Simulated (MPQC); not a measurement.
# CH3NO (Nitrosomethane): levels of theory compared

We compute a comparison of 6 runs (HF/STO-3G, HF/3-21G, HF/def2-SVP, PBE0/def2-SVP, B3LYP/6-311G**, MP2/pcseg-1) of CH3NO (Nitrosomethane). 

Program for the calculation: MPQC 2.3.1.

## 1. The system as given

CH3NO: 6 atoms, total charge 0, spin state singlet. As SMILES, `CN=O`. Geometry: relaxed at GFN2-xTB.

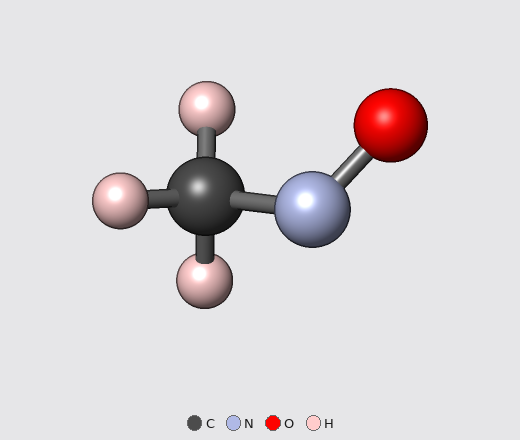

Viewed from a chosen angle; carbon dark grey, nitrogen light blue, oxygen red, hydrogen pink.

## 2. Energy and forces at HF/STO-3G (run 1)

The input, input.in:

```
molecule<Molecule>: (
    symmetry = c1
    unit = angstrom
    { atoms geometry } = {
        C  [ -0.168550     0.293000    -0.254030 ]
        N  [ -0.089250    -0.906900     0.535100 ]
        O  [ 0.956690    -1.125080     1.103810 ]
        H  [ -0.432900    -0.016600    -1.266350 ]
        H  [ -1.013570     0.865160     0.131860 ]
        H  [ 0.747570     0.890420    -0.250410 ]
    }
)
basis<GaussianBasisSet>: (
    name = "STO-3G"
    molecule = $:molecule
    basisdir = "."
    puream = yes
)
mpqc: (
    checkpoint = no
    savestate = no
    restart = no
    do_energy = yes
    do_gradient = yes
    optimize = no
    mole<CLHF>: (
        molecule = $:molecule
        basis = $:basis
        total_charge = 0
        memory = 1000000000
        print_evals = yes
        print_npa = yes
        maxiter = 120
        value_accuracy = 1e-08
        guess_wavefunction<CLHF>: (
            molecule = $:molecule
            total_charge = 0
            memory = 1000000000
            value_accuracy = 1e-3
            basis<GaussianBasisSet>: (
                name = "3-21G"
                molecule = $:molecule
            )
        )
    )
)
```

The basis set STO-3G is read from a file made from the Basis Set Exchange's data (not shown).

Run with:

```
$ mpqc input.in > input.out
```

The log of the run:

```text
MPQC: Massively Parallel Quantum Chemistry
[...]
      CLSCF::init: total charge = 0
[...]
      nbasis = 33
[...]
      iter     1 energy = -166.2902515421 delta = 1.86649e-01
[...]
  LUMO is    13   A =   0.238775
  total scf energy = -166.6451342079
[...]
Value of the MolecularEnergy: -166.6451342079
  Gradient of the MolecularEnergy:
      1   -0.0000236567
      2   -0.0560454125
      3    0.0354398197
      4    0.0519995463
      5    0.0628412355
      6   -0.0182029683
      7   -0.0488869761
      8   -0.0007518213
      9   -0.0196944327
     10   -0.0035767468
     11   -0.0031871800
     12    0.0008348152
[...]
      symmetry = c1
[...]
```

Run time: 0.22 s. Hardware: 1 thread of Arm Neoverse V1, shared host.

## 3. Energy and gradient at HF/3-21G (run 2)

The input, job.in:

```
% emacs should use -*- KeyVal -*- mode
molecule<Molecule>: (
   symmetry = c1
   unit = angstrom
   { atoms geometry } = {
      C  [ -0.168550       0.293000      -0.254030 ]
      N  [ -0.089250      -0.906900       0.535100 ]
      O  [ 0.956690      -1.125080       1.103810 ]
      H  [ -0.432900      -0.016600      -1.266350 ]
      H  [ -1.013570       0.865160       0.131860 ]
      H  [ 0.747570       0.890420      -0.250410 ]
   }
)
basis<GaussianBasisSet>: (
   name = "3-21G"
   molecule = $:molecule
   basisdir = "."
   puream = yes
)
mpqc: (
   checkpoint = no
   savestate = no
   restart = no
   do_energy = yes
   do_gradient = yes
   optimize = no
   mole<CLHF>: (
      molecule = $:molecule
      basis = $:basis
      total_charge = 0
      memory = 1000000000
      print_evals = yes
      print_npa = yes
      maxiter = 120
      value_accuracy = 1e-08
      guess_wavefunction<CLHF>: (
         molecule = $:molecule
         total_charge = 0
         memory = 1000000000
         value_accuracy = 1e-3
         basis<GaussianBasisSet>: (
            name = "3-21G"
            molecule = $:molecule
         )
      )
   )
)
```

The basis set 3-21G is read from a file made from the Basis Set Exchange's data (not shown).

Run with:

```
$ mpqc job.in > job.out
```

The log of the run:

```text
MPQC: Massively Parallel Quantum Chemistry
[...]
      CLSCF::init: total charge = 0
[...]
      nbasis = 33
[...]
      iter     1 energy = -166.2902515421 delta = 1.86649e-01
[...]
  LUMO is    13   A =   0.117087
  total scf energy = -167.8614073567
[...]
Value of the MolecularEnergy: -167.8614073567
  Gradient of the MolecularEnergy:
      1   -0.0011963145
      2   -0.0280336368
      3    0.0172370953
      4    0.0138437805
      5    0.0285824140
      6   -0.0123272531
      7   -0.0113233748
      8   -0.0062139302
      9   -0.0007635579
     10   -0.0026252053
     11   -0.0026107051
     12   -0.0043623930
[...]
      symmetry = c1
[...]
```

Run time: 0.91 s. Hardware: 1 thread of Arm Neoverse V1, shared host.

Run 3 isn't shown in full; the table further down has it.

## 4. Energy and gradient at PBE0/def2-SVP (run 4)

The input, mol.in:

```
% CH3NO
molecule<Molecule>: (
   symmetry = c1
   unit = bohr
   { atoms geometry } = {
      C  [ -0.31851334     0.55368975    -0.48004713 ]
      N  [ -0.16865806    -1.71379262     1.01119245 ]
      O  [ 1.80788209    -2.12609307     2.08589859 ]
      H  [ -0.81806244    -0.03136945    -2.39305468 ]
      H  [ -1.91536971     1.63491545     0.24917929 ]
      H  [ 1.41270256     1.68264994    -0.47320632 ]
   }
)
basis<GaussianBasisSet>: (
   name = "def2-SVP"
   molecule = $:molecule
   basisdir = "."
   puream = yes
)
mpqc: (
   checkpoint = no
   savestate = no
   restart = no
   do_energy = yes
   do_gradient = yes
   optimize = no
   mole<CLKS>: (
      molecule = $:molecule
      basis = $:basis
      total_charge = 0
      memory = 1000000000
      print_evals = yes
      print_npa = yes
      maxiter = 120
      value_accuracy = 1e-08
      functional<SumDenFunctional>: (
         a0 = 0.25
         coefs = [ 0.75 1 ]
         funcs: [ <PBEXFunctional>: () <PBECFunctional>: () ]
      )
      integrator<RadialAngularIntegrator>: ( grid = xfine )
      guess_wavefunction<CLHF>: (
         molecule = $:molecule
         total_charge = 0
         memory = 1000000000
         value_accuracy = 1e-3
         basis<GaussianBasisSet>: (
            name = "STO-2G"
            molecule = $:molecule
         )
      )
   )
)
```

The basis set def2-SVP is read from a file made from the Basis Set Exchange's data (not shown).

Run with:

```
$ mpqc mol.in > mol.out
```

The log of the run:

```text
MPQC: Massively Parallel Quantum Chemistry
[...]
      CLSCF::init: total charge = 0
[...]
      nbasis = 18
[...]
      iter     1 energy = -161.1071566265 delta = 4.42769e-01
[...]
  Integrated electron density error = -0.000240005340
  iter     1 energy = -169.2288414253 delta = 1.24003e-01
  Integrated electron density error = -0.000033991520
  iter     2 energy = -169.4496551777 delta = 3.07505e-02
[...]
  Integrated electron density error = 0.000000135458
  iter    12 energy = -169.4723078172 delta = 1.20475e-07
  Integrated electron density error = 0.000000135459
  iter    13 energy = -169.4723078172 delta = 5.96067e-08
  Integrated electron density error = 0.000000135459
  iter    14 energy = -169.4723078172 delta = 2.61846e-08
[...]
  LUMO is    13   A =  -0.076292
  total scf energy = -169.4723078172
[...]
  Integrated electron density error = 0.000000134935
  Total Gradient:
[...]
Value of the MolecularEnergy: -169.4723078172
  Gradient of the MolecularEnergy:
      1   -0.0084681500
      2   -0.0051558957
      3   -0.0002255412
      4   -0.0151407786
      5    0.0215718139
      6   -0.0198313067
      7    0.0207479496
      8   -0.0125589558
      9    0.0164570024
     10    0.0024846559
     11    0.0019039171
     12    0.0066098665
[...]
        symmetry = c1
[...]
```

Wall time 30 s (1 thread of Arm Neoverse V1, shared host); peak memory 0.21 GiB.

Run 5 isn't shown in full; the table further down has it.

## 5. Energy and gradient at MP2/pcseg-1 (run 6)

The input, run.in:

```
% CH3NO
molecule<Molecule>: (
   symmetry = c1
   unit = angstrom
   { atoms geometry } = {
      C  [ -0.168550 0.293000 -0.254030 ]
      N  [ -0.089250 -0.906900 0.535100 ]
      O  [ 0.956690 -1.125080 1.103810 ]
      H  [ -0.432900 -0.016600 -1.266350 ]
      H  [ -1.013570 0.865160 0.131860 ]
      H  [ 0.747570 0.890420 -0.250410 ]
   }
)
basis<GaussianBasisSet>: (
   name = "pcseg-1"
   molecule = $:molecule
   basisdir = "."
   puream = yes
)
mpqc: (
   checkpoint = no
   savestate = no
   restart = no
   do_energy = yes
   do_gradient = yes
   optimize = no
   mole<MBPT2>: (
      molecule = $:molecule
      basis = $:basis
      memory = 1000000000
      method = mp
      nfzc = 3
      reference<CLHF>: (
         molecule = $:molecule
         basis = $:basis
         total_charge = 0
         memory = 1000000000
         print_evals = yes
         maxiter = 120
         value_accuracy = 1e-08
         guess_wavefunction<CLHF>: (
            molecule = $:molecule
            total_charge = 0
            memory = 1000000000
            value_accuracy = 1e-3
            basis<GaussianBasisSet>: (
               name = "STO-3G"
               molecule = $:molecule
            )
         )
      )
   )
)
```

The basis set pcseg-1 is read from a file made from the Basis Set Exchange's data (not shown).

Run with:

```
$ mpqc run.in > run.out
```

The log of the run:

```text
MPQC: Massively Parallel Quantum Chemistry
[...]
      CLSCF::init: total charge = 0
[...]
      nbasis = 18
[...]
      iter     1 energy = -166.0482184356 delta = 4.42755e-01
[...]
  LUMO is    13   A =   0.097346
  total scf energy = -168.7808146695
[...]
  MP2 correlation energy [au]:         -0.491561689507
  MP2 energy [au]:                   -169.272376359017
[...]
Value of the MolecularEnergy: -169.2723763590
  Gradient of the MolecularEnergy:
      1   -0.0055901856
      2   -0.0166745235
      3    0.0082516078
      4    0.0302011112
      5    0.0199569295
      6   -0.0001304325
      7   -0.0236462768
      8   -0.0051776170
      9   -0.0064965510
     10   -0.0001108550
     11    0.0012912752
     12    0.0013246398
[...]
        symmetry = c1
[...]
```

It took 12 s on 1 thread of Arm Neoverse V1, shared host; peak memory 0.32 GiB.

## 6. All runs side by side

```tsv
run	level	starting guess	integration grid	energy (Eh)	HOMO energy (eV)	LUMO energy (eV)	HOMO–LUMO gap (eV)	wall time
1	HF/STO-3G	3-21G	–	-166.645134	-8.25	6.50	14.74	0.22 s
2	HF/3-21G	3-21G	–	-167.861407	-10.67	3.19	13.85	0.91 s
3	HF/def2-SVP	STO-3G	–	-168.693220	-11.00	2.86	13.87	5.1 s
4	PBE0/def2-SVP	STO-2G	xfine	-169.472308	-6.42	-2.08	4.34	30 s
5	B3LYP/6-311G**	MINI (Huzinaga)	xfine	-169.842399	-6.28	-2.45	3.83	51 s
6	MP2/pcseg-1	STO-3G	–	-169.272376	-11.11	2.65	13.76	12 s
```

## 7. Summary of results

```
                                          quantity          value
                               run 6: total energy  -169.27238 Eh
        run 6: HOMO energy (Hartree–Fock orbitals)      -11.11 eV
        run 6: LUMO energy (Hartree–Fock orbitals)        2.65 eV
      run 6: HOMO–LUMO gap (Hartree–Fock orbitals)       13.76 eV
run 6: correlation energy (3 core orbitals frozen)     -491.6 mEh
                   run 6: largest force on an atom     1.861 eV/Å
```

Over runs 1, 2, 3, 4, 5 the HOMO–LUMO gap runs from 3.83 eV (B3LYP/6-311G**) to 14.74 eV (HF/STO-3G). The two ends differ in method and basis. Totals of different functionals can't be ranked against each other. In run 1 the basis is minimal, so the values are rough. All runs together took 100 s, the longest 51 s.
